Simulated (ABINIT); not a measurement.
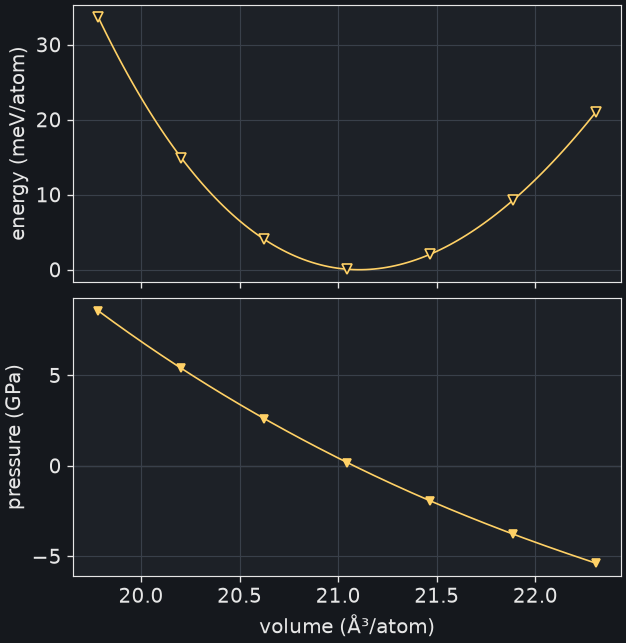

Plotted: energy and pressure against volume for Au, space group Pm-3m (No. 221).

Structure:
```cif
data_structure
_symmetry_space_group_name_H-M 'P 1'
_symmetry_Int_Tables_number 1
_cell_length_a 3.9819
_cell_length_b 3.9819
_cell_length_c 3.9819
_cell_angle_alpha 90.000
_cell_angle_beta 90.000
_cell_angle_gamma 90.000
_cell_volume 63.14
loop_
_atom_site_label
_atom_site_type_symbol
_atom_site_fract_x
_atom_site_fract_y
_atom_site_fract_z
_atom_site_occupancy
Au1 Au 0.50000 0.00000 0.00000 1
Au2 Au 0.00000 0.50000 0.00000 1
Au3 Au 0.00000 0.00000 0.50000 1
```

Calculation (ABINIT 10.8.3): plane-wave DFT, no spin polarisation; energies at scaled volumes of the given cell, shape and fractions fixed, counted from the fit's minimum, third-order Birch-Murnaghan fit. Level: PBE.

- k mesh: 7×7×7
- occupations: Fermi–Dirac
- smearing width: 0.05 eV
- potentials: JTH PAW PBE v2.0
- wave cutoff: 544.2 eV
- program settings: ecut fine grid 1088.46 eV

### Give the fitted equation-of-state parameters.

A third-order Birch–Murnaghan fit gives V0 = 21.11 Å³/atom, B0 = 112 GPa and B′ = 5.9.

### What does the pressure do across the range?

It falls from 8.57 GPa at volume 19.78 Å³/atom to −5.39 GPa at 22.31 Å³/atom, and changes sign near 21.08 Å³/atom.

Limits of the calculation: pressures at fixed basis lie under the slope of the energies; spin-orbit coupling left out, heavy elements.

Timing: the PBE equation of state behind this (3 atoms in its input) needed 3.5 min of wall time on one thread of Arm Neoverse V2. Command: `abinit run.abi > log 2>&1`. The host was shared with other jobs, which can slow a run.
